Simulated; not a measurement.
**GaAs$_{2}$: geometry relaxation (part 1 of 3)**

GaAs$_{2}$ (6 atoms in the cell), computed with DFT PBE, scalar-relativistic, plane waves, PAW.

The structure was made by swapping elements on the sites of another compound; it need not be a known phase. The run did not end well. It belongs to a series of runs on one base structure; here: fluorite type (Fm-3m, No. 225); cell x2, atoms moved at random (sigma 0.15 Å) and cell strained at random (1.5 %), then relaxed without symmetry. Figures and captions count atoms from 1; the log counts them from 0 in places.

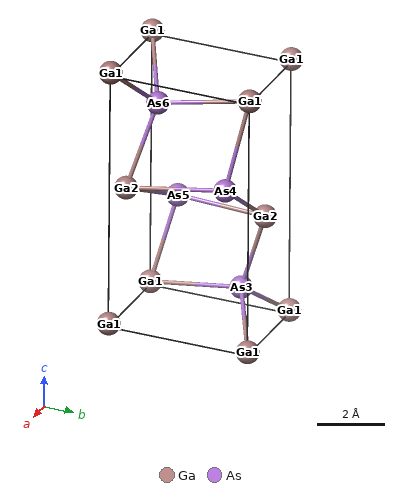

Figure 1. The input geometry (ball-and-stick view of the cell of the calculation, set on other vectors, seen slightly off an axis; atoms are numbered from 1 in the order of the input).

Input
```yaml
crystal:
  lattice:
    - [-3.0884823184, -0.0490596754, -3.1376198926]
    - [-3.1647169417, -3.1768043209, 0.0271749479]
    - [-6.3209517456, 3.1411472352, 3.3306666769]
  atoms:
    - { symbol: Ga, position: [1.0098892912, 0.9902415618, 0.0177669136] }
    - { symbol: Ga, position: [0.5834914597, 0.5108024397, 0.4840792319] }
    - { symbol: As, position: [0.5605854304, 0.6188523608, 0.1280165446] }
    - { symbol: As, position: [0.1024697916, 0.1858492925, 0.6193195735] }
    - { symbol: As, position: [0.8540601625, 0.8201580525, 0.3948413138] }
    - { symbol: As, position: [0.3895038646, 0.3740962927, 0.8559764225] }
basis:
  ecutwfc: 420
kpoints:
  mp_grid: { grid: [6, 6, 6] }
hamiltonian:
  xc: pbe
scf:
  occupations: { method: gaussian, width: 0.1 }
output:
  forces: true
  stress: true
  eigenvalues: true
relax:
  adjacent_minimum: "off"
  f_tol: 0.015
  max_steps: 120
  cell: { stress_tol: 0.15 }
```

Machine: 1 thread of Arm Neoverse V2, 24 GiB of memory available, shared host.

Launched with:
```bash
dft run input.yaml --threads 1 --pin off --max-ram 2560MiB --backend cpu --events-out ev --progress --plain --runs-dir out
```

Log
```
Engine: dft, aarch64-unknown-linux-gnu
Pseudopotentials: kind: paw
Pseudopotential: Ga, paw, valence charge 13, recommended cutoff 420 eV (normal), Ga.paw
Pseudopotential: As, paw, valence charge 15, recommended cutoff 420 eV (normal), As.paw
Functional definition: PBE
  parameter kappa = 0.804
  parameter beta = 0.06672455060314922
  exchange = pbe_x(kappa = kappa, mu = beta*pi^2/3)
  correlation = pbe_c(beta = beta)
Crystal: 6 atoms, lattice volume = 126.629 Å³
Basis set: ecut = 420 eV, 2481 PW (Γ), exchange–correlation on 60×60×108 points (8 copies of the dense FFT grid, shifted against one another)
Bands: 52, of which v1, the nominal top of the filled ones, is band 43 counted from 1 (42 counted from 0)
Symmetry: 1 space group operations
Space group: P1 (ITA 1), of the structure as read, at distance tolerance 5.0e-5 Å
k-points: 112 of 216 (time reversal used)
Non-local potential: Ga, projectors of the file, l = 0: 2, l = 1: 2, l = 2: 3, l = 3: 1
Non-local potential: As, projectors of the file, l = 0: 2, l = 1: 2, l = 2: 3, l = 3: 1
PAW form: soft (Blöchl's): semilocal exchange-correlation on the pseudo side does not see the compensation charge
PAW one-centre angular grid: Ga, 590 points (default); XC on 64 Gauss nodes
PAW one-centre angular grid: As, 590 points (default); XC on 64 Gauss nodes
Initial density: superposition of atomic densities (neutral atoms: chi_scale 0, normalization atom), corrected by the library's trained network
Initial wavefunctions: pseudopotential atomic-orbital guess
Functional: x = pbe(κ = 0.804, μ = 0.2195149727645171), c = pbe(β = 0.06672455060314922)
SCF iter   1: F=—  HF=-26987.585533 eV  |F-HF|=—  |Δ(HF+E_count)|=         —  Δρ=2.04e-3  dr2=1.13e-2  ethr=1.77e-3  ⟨swp⟩=7.1  Hψ=22589  notcnv=0  defer=1
preconditioner: auto → LDOS  [metal: Δε(μ)=0.016 eV  Ē_g=12.941 eV  σ=0.100 eV  W_gap=0.09  n_scr=32 (ndim 8)  ℏωp=22.4 eV  f_vac=0.046  D(μ)=2.78/eV (n_scr^D=20)  β→1.0]
SCF iter   2: F=—  HF=-26987.584702 eV  |F-HF|=—  |Δ(HF+E_count)|=   8.31e-4  Δρ=8.06e-4  dr2=1.45e-3  ethr=1.31e-5  ⟨swp⟩=2.2  Hψ=7960  notcnv=0  defer=6
SCF iter   3: F=—  HF=-26987.584475 eV  |F-HF|=—  |Δ(HF+E_count)|=   2.27e-4  Δρ=2.97e-4  dr2=2.08e-4  ethr=1.68e-6  ⟨swp⟩=2.4  Hψ=8393  notcnv=0  defer=6
SCF iter   4: F=—  HF=-26987.584414 eV  |F-HF|=—  |Δ(HF+E_count)|=   6.11e-5  Δρ=9.39e-5  dr2=1.59e-5  ethr=2.41e-7  ⟨swp⟩=2.0  Hψ=8052  notcnv=0  defer=6
SCF iter   5: F=—  HF=-26987.584413 eV  |F-HF|=—  |Δ(HF+E_count)|=   1.39e-6  Δρ=2.68e-5  dr2=9.48e-7  ethr=1.85e-8  ⟨swp⟩=2.0  Hψ=8054  notcnv=0  defer=6
SCF iter   6: F=—  HF=-26987.584413 eV  |F-HF|=—  |Δ(HF+E_count)|=   2.39e-7  Δρ=7.43e-6  dr2=1.07e-7  ethr=1.16e-10  ⟨swp⟩=9.2  Hψ=27095  notcnv=0
SCF iter   7: F=-26987.584413 eV  HF=-26987.584413 eV  |F-HF|=2.20e-9  |Δ(HF+E_count)|=   6.98e-8  Δρ=2.25e-6  dr2=8.06e-9  ethr=1.16e-10  ⟨swp⟩=4.0  Hψ=20212  notcnv=0
SCF 1 converged in 7 iterations: F = -26987.584413 eV  dr2 = 8.06e-9
  greatest PAW one-centre occupation: 0.999 electrons in one spin orbital (limit 2), on the As atom at site 4 (counted from 0), in its partial waves of l = 2
relax step   1: F+E_penalty+E_count = -26987.58441288 eV  Δ(F+E_penalty+E_count) = +0.000e0 eV  max|allowed force component| = 3.894e0 eV/Å  Δτ_max = 0.0000 Å  P = +7.630 GPa  Ω = 126.629 Å³  (7 SCF iters, dr2 threshold 1.00e-7 eV, accepted)
Crystal: 6 atoms, lattice volume = 129.371 Å³
Basis set: ecut = 420 eV, 2535 PW (Γ), exchange–correlation on 60×60×108 points (8 copies of the dense FFT grid, shifted against one another)
Initial density: handed on by an earlier stage of this run
Initial wavefunctions: those handed on with the density
iter 1 solved again at ethr=1.48e-4 eV; its pass at ethr=3.10e-3 eV (dr2=1.27e-1 eV) is discarded
SCF iter   1: F=—  HF=-26988.716234 eV  |F-HF|=—  |Δ(HF+E_count)|=         —  Δρ=1.18e-2  dr2=1.25e-1  ethr=1.48e-4  ⟨swp⟩=1.0  Hψ=27684  notcnv=0
preconditioner: auto → LDOS  [metal: Δε(μ)=0.016 eV  Ē_g=12.812 eV  σ=0.100 eV  W_gap=0.09  n_scr=32 (ndim 8)  ℏωp=22.1 eV  f_vac=0.053  D(μ)=2.20/eV (n_scr^D=14)  β→1.0]
SCF iter   2: F=—  HF=-26988.706312 eV  |F-HF|=—  |Δ(HF+E_count)|=   9.92e-3  Δρ=4.95e-3  dr2=5.19e-2  ethr=1.45e-4  ⟨swp⟩=2.8  Hψ=9572  notcnv=0
SCF iter   3: F=—  HF=-26988.688913 eV  |F-HF|=—  |Δ(HF+E_count)|=   1.74e-2  Δρ=9.03e-4  dr2=1.23e-3  ethr=6.04e-5  ⟨swp⟩=2.0  Hψ=9411  notcnv=0
SCF iter   4: F=—  HF=-26988.688580 eV  |F-HF|=—  |Δ(HF+E_count)|=   3.33e-4  Δρ=3.71e-4  dr2=1.20e-4  ethr=1.42e-6  ⟨swp⟩=2.0  Hψ=9547  notcnv=0
SCF iter   5: F=—  HF=-26988.688531 eV  |F-HF|=—  |Δ(HF+E_count)|=   4.91e-5  Δρ=8.94e-5  dr2=9.62e-6  ethr=1.40e-7  ⟨swp⟩=2.0  Hψ=9522  notcnv=0
SCF iter   6: F=—  HF=-26988.688532 eV  |F-HF|=—  |Δ(HF+E_count)|=   9.61e-7  Δρ=3.04e-5  dr2=8.78e-7  ethr=1.12e-8  ⟨swp⟩=2.0  Hψ=9523  notcnv=0
SCF iter   7: F=-26988.688533 eV  HF=-26988.688533 eV  |F-HF|=4.97e-8  |Δ(HF+E_count)|=   5.99e-7  Δρ=7.80e-6  dr2=7.64e-8  ethr=6.98e-10  ⟨swp⟩=5.1  Hψ=23261  notcnv=0
SCF 2 converged in 7 iterations: F = -26988.688533 eV  dr2 = 7.64e-8
  greatest PAW one-centre occupation: 0.999 electrons in one spin orbital (limit 2), on the As atom at site 3 (counted from 0), in its partial waves of l = 2
relax step   2: F+E_penalty+E_count = -26988.68853265 eV  Δ(F+E_penalty+E_count) = -1.104e0 eV  max|allowed force component| = 1.470e0 eV/Å  Δτ_max = 0.1735 Å  P = +2.118 GPa  Ω = 129.371 Å³  energy of the carried Pulay correction = -6.059e-4 eV  (7 SCF iters, dr2 threshold 6.00e-7 eV, accepted)
Crystal: 6 atoms, lattice volume = 130.273 Å³
Basis set: ecut = 420 eV, 2559 PW (Γ), exchange–correlation on 60×60×108 points (8 copies of the dense FFT grid, shifted against one another)
iter 1 solved again at ethr=4.48e-4 eV; its pass at ethr=3.10e-3 eV (dr2=3.86e-1 eV) is discarded
SCF iter   1: F=—  HF=-26989.137659 eV  |F-HF|=—  |Δ(HF+E_count)|=         —  Δρ=1.43e-2  dr2=3.84e-1  ethr=4.48e-4  ⟨swp⟩=1.1  Hψ=30721  notcnv=0
preconditioner: auto → LDOS  [metal: Δε(μ)=0.026 eV  Ē_g=12.810 eV  σ=0.100 eV  W_gap=0.15  n_scr=34 (ndim 8)  ℏωp=22.1 eV  f_vac=0.053  D(μ)=2.66/eV (n_scr^D=16)  β→1.0]
SCF iter   2: F=—  HF=-26989.112088 eV  |F-HF|=—  |Δ(HF+E_count)|=   2.56e-2  Δρ=6.65e-3  dr2=1.44e-1  ethr=4.47e-4  ⟨swp⟩=3.1  Hψ=10369  notcnv=0
SCF iter   3: F=—  HF=-26989.079160 eV  |F-HF|=—  |Δ(HF+E_count)|=   3.29e-2  Δρ=1.16e-3  dr2=4.78e-3  ethr=1.67e-4  ⟨swp⟩=2.5  Hψ=9514  notcnv=0  defer=5
SCF iter   4: F=—  HF=-26989.078560 eV  |F-HF|=—  |Δ(HF+E_count)|=   6.00e-4  Δρ=3.75e-4  dr2=2.14e-4  ethr=5.55e-6  ⟨swp⟩=2.0  Hψ=8454  notcnv=0  defer=5
SCF iter   5: F=—  HF=-26989.078503 eV  |F-HF|=—  |Δ(HF+E_count)|=   5.68e-5  Δρ=1.15e-4  dr2=1.37e-5  ethr=2.49e-7  ⟨swp⟩=2.0  Hψ=10065  notcnv=0  defer=5
SCF iter   6: F=—  HF=-26989.078497 eV  |F-HF|=—  |Δ(HF+E_count)|=   6.21e-6  Δρ=3.29e-5  dr2=1.26e-6  ethr=1.60e-8  ⟨swp⟩=2.0  Hψ=8383  notcnv=0  defer=5
SCF iter   7: F=-26989.078497 eV  HF=-26989.078497 eV  |F-HF|=6.24e-8  |Δ(HF+E_count)|=   3.80e-7  Δρ=8.84e-6  dr2=9.91e-8  ethr=6.98e-10  ⟨swp⟩=6.3  Hψ=25446  notcnv=0
SCF 3 converged in 7 iterations: F = -26989.078497 eV  dr2 = 9.91e-8
  greatest PAW one-centre occupation: 0.999 electrons in one spin orbital (limit 2), on the As atom at site 5 (counted from 0), in its partial waves of l = 2
relax step   3: F+E_penalty+E_count = -26989.07849712 eV  Δ(F+E_penalty+E_count) = -3.900e-1 eV  max|allowed force component| = 9.901e-1 eV/Å  Δτ_max = 0.2000 Å  P = +0.900 GPa  Ω = 130.273 Å³  energy of the carried Pulay correction = -8.023e-4 eV  (7 SCF iters, dr2 threshold 6.00e-7 eV, accepted)
Crystal: 6 atoms, lattice volume = 131.096 Å³
Basis set: ecut = 420 eV, 2565 PW (Γ), exchange–correlation on 60×60×108 points (8 copies of the dense FFT grid, shifted against one another)
iter 1 solved again at ethr=1.81e-4 eV; its pass at ethr=3.10e-3 eV (dr2=1.55e-1 eV) is discarded
SCF iter   1: F=—  HF=-26989.416194 eV  |F-HF|=—  |Δ(HF+E_count)|=         —  Δρ=1.23e-2  dr2=1.57e-1  ethr=1.81e-4  ⟨swp⟩=1.7  Hψ=31733  notcnv=0
preconditioner: auto → LDOS  [metal: Δε(μ)=0.010 eV  Ē_g=12.812 eV  σ=0.100 eV  W_gap=0.06  n_scr=34 (ndim 8)  ℏωp=22.0 eV  f_vac=0.051  D(μ)=3.19/eV (n_scr^D=24)  β→1.0]
SCF iter   2: F=—  HF=-26989.401872 eV  |F-HF|=—  |Δ(HF+E_count)|=   1.43e-2  Δρ=4.50e-3  dr2=4.19e-2  ethr=1.81e-4  ⟨swp⟩=3.1  Hψ=10385  notcnv=0
SCF iter   3: F=—  HF=-26989.389538 eV  |F-HF|=—  |Δ(HF+E_count)|=   1.23e-2  Δρ=9.17e-4  dr2=3.18e-3  ethr=4.87e-5  ⟨swp⟩=2.1  Hψ=9457  notcnv=0
SCF iter   4: F=—  HF=-26989.389027 eV  |F-HF|=—  |Δ(HF+E_count)|=   5.11e-4  Δρ=2.61e-4  dr2=2.06e-4  ethr=3.69e-6  ⟨swp⟩=2.0  Hψ=10517  notcnv=0
SCF iter   5: F=—  HF=-26989.388986 eV  |F-HF|=—  |Δ(HF+E_count)|=   4.17e-5  Δρ=8.94e-5  dr2=1.15e-5  ethr=2.40e-7  ⟨swp⟩=2.0  Hψ=10651  notcnv=0
SCF iter   6: F=—  HF=-26989.388981 eV  |F-HF|=—  |Δ(HF+E_count)|=   4.98e-6  Δρ=2.78e-5  dr2=1.45e-6  ethr=1.33e-8  ⟨swp⟩=2.0  Hψ=10656  notcnv=0
SCF iter   7: F=-26989.388980 eV  HF=-26989.388980 eV  |F-HF|=1.27e-7  |Δ(HF+E_count)|=   2.30e-7  Δρ=1.12e-5  dr2=2.35e-7  ethr=6.98e-10  ⟨swp⟩=7.1  Hψ=30506  notcnv=0
SCF 4 converged in 7 iterations: F = -26989.388980 eV  dr2 = 2.35e-7
relax step   4: F+E_penalty+E_count = -26989.38898018 eV  Δ(F+E_penalty+E_count) = -3.105e-1 eV  max|allowed force component| = 4.645e-1 eV/Å  Δτ_max = 0.1632 Å  P = +0.340 GPa  Ω = 131.096 Å³  energy of the carried Pulay correction = -9.805e-4 eV  (7 SCF iters, dr2 threshold 6.00e-7 eV, accepted)
Crystal: 6 atoms, lattice volume = 131.793 Å³
Basis set: ecut = 420 eV, 2583 PW (Γ), exchange–correlation on 60×60×108 points (8 copies of the dense FFT grid, shifted against one another)
iter 1 solved again at ethr=1.16e-4 eV; its pass at ethr=3.10e-3 eV (dr2=9.93e-2 eV) is discarded
SCF iter   1: F=—  HF=-26989.695855 eV  |F-HF|=—  |Δ(HF+E_count)|=         —  Δρ=1.13e-2  dr2=9.93e-2  ethr=1.16e-4  ⟨swp⟩=2.0  Hψ=33072  notcnv=0
preconditioner: auto → LDOS  [metal: Δε(μ)=0.023 eV  Ē_g=12.879 eV  σ=0.100 eV  W_gap=0.13  n_scr=36 (ndim 8)  ℏωp=21.9 eV  f_vac=0.045  D(μ)=2.76/eV (n_scr^D=20)  β→1.0]
SCF iter   2: F=—  HF=-26989.687681 eV  |F-HF|=—  |Δ(HF+E_count)|=   8.17e-3  Δρ=3.62e-3  dr2=2.44e-2  ethr=1.15e-4  ⟨swp⟩=3.0  Hψ=11568  notcnv=0  defer=1
SCF iter   3: F=—  HF=-26989.680035 eV  |F-HF|=—  |Δ(HF+E_count)|=   7.65e-3  Δρ=7.84e-4  dr2=1.50e-3  ethr=2.84e-5  ⟨swp⟩=2.0  Hψ=11274  notcnv=0  defer=1
SCF iter   4: F=—  HF=-26989.679730 eV  |F-HF|=—  |Δ(HF+E_count)|=   3.05e-4  Δρ=1.93e-4  dr2=6.23e-5  ethr=1.74e-6  ⟨swp⟩=2.0  Hψ=10649  notcnv=0  defer=1
SCF iter   5: F=—  HF=-26989.679725 eV  |F-HF|=—  |Δ(HF+E_count)|=   4.66e-6  Δρ=5.58e-5  dr2=3.81e-6  ethr=7.24e-8  ⟨swp⟩=2.0  Hψ=10657  notcnv=0  defer=1
SCF iter   6: F=—  HF=-26989.679726 eV  |F-HF|=—  |Δ(HF+E_count)|=   5.80e-7  Δρ=2.09e-5  dr2=6.17e-7  ethr=6.98e-10  ⟨swp⟩=8.4  Hψ=33331  notcnv=0
SCF iter   7: F=-26989.679726 eV  HF=-26989.679726 eV  |F-HF|=4.22e-8  |Δ(HF+E_count)|=   7.70e-8  Δρ=8.09e-6  dr2=7.80e-8  ethr=6.98e-10  ⟨swp⟩=6.3  Hψ=26486  notcnv=0
SCF 5 converged in 7 iterations: F = -26989.679726 eV  dr2 = 7.80e-8
relax step   5: F+E_penalty+E_count = -26989.67972601 eV  Δ(F+E_penalty+E_count) = -2.907e-1 eV  max|allowed force component| = 4.527e-1 eV/Å  Δτ_max = 0.1502 Å  P = +0.626 GPa  Ω = 131.793 Å³  energy of the carried Pulay correction = -1.130e-3 eV  (7 SCF iters, dr2 threshold 6.00e-7 eV, accepted)
Crystal: 6 atoms, lattice volume = 131.915 Å³
Basis set: ecut = 420 eV, 2571 PW (Γ), exchange–correlation on 60×60×108 points (8 copies of the dense FFT grid, shifted against one another)
iter 1 solved again at ethr=6.86e-5 eV; its pass at ethr=3.10e-3 eV (dr2=5.90e-2 eV) is discarded
SCF iter   1: F=—  HF=-26989.812650 eV  |F-HF|=—  |Δ(HF+E_count)|=         —  Δρ=9.24e-3  dr2=5.89e-2  ethr=6.86e-5  ⟨swp⟩=2.0  Hψ=37175  notcnv=0
preconditioner: auto → LDOS  [metal: Δε(μ)=0.008 eV  Ē_g=12.966 eV  σ=0.100 eV  W_gap=0.04  n_scr=36 (ndim 8)  ℏωp=21.9 eV  f_vac=0.037  D(μ)=2.44/eV (n_scr^D=14)  β→1.0]
SCF iter   2: F=—  HF=-26989.809320 eV  |F-HF|=—  |Δ(HF+E_count)|=   3.33e-3  Δρ=2.68e-3  dr2=1.32e-2  ethr=6.84e-5  ⟨swp⟩=3.0  Hψ=12330  notcnv=0
SCF iter   3: F=—  HF=-26989.805251 eV  |F-HF|=—  |Δ(HF+E_count)|=   4.07e-3  Δρ=8.31e-4  dr2=1.40e-3  ethr=1.54e-5  ⟨swp⟩=2.0  Hψ=11206  notcnv=0
SCF iter   4: F=—  HF=-26989.804913 eV  |F-HF|=—  |Δ(HF+E_count)|=   3.38e-4  Δρ=1.62e-4  dr2=3.49e-5  ethr=1.63e-6  ⟨swp⟩=2.0  Hψ=10650  notcnv=0
SCF iter   5: F=—  HF=-26989.804915 eV  |F-HF|=—  |Δ(HF+E_count)|=   2.02e-6  Δρ=5.90e-5  dr2=4.83e-6  ethr=4.06e-8  ⟨swp⟩=2.3  Hψ=11391  notcnv=0
SCF iter   6: F=-26989.804914 eV  HF=-26989.804914 eV  |F-HF|=6.53e-7  |Δ(HF+E_count)|=   4.56e-7  Δρ=2.02e-5  dr2=4.47e-7  ethr=6.98e-10  ⟨swp⟩=6.1  Hψ=37448  notcnv=0
SCF 6 converged in 6 iterations: F = -26989.804914 eV  dr2 = 4.47e-7
```

The PBE cell relaxation behind this (6 atoms in its input) was stopped at its time limit after 16 min of wall time on one thread of Arm Neoverse V2. The machine was shared, and the program was a development build.
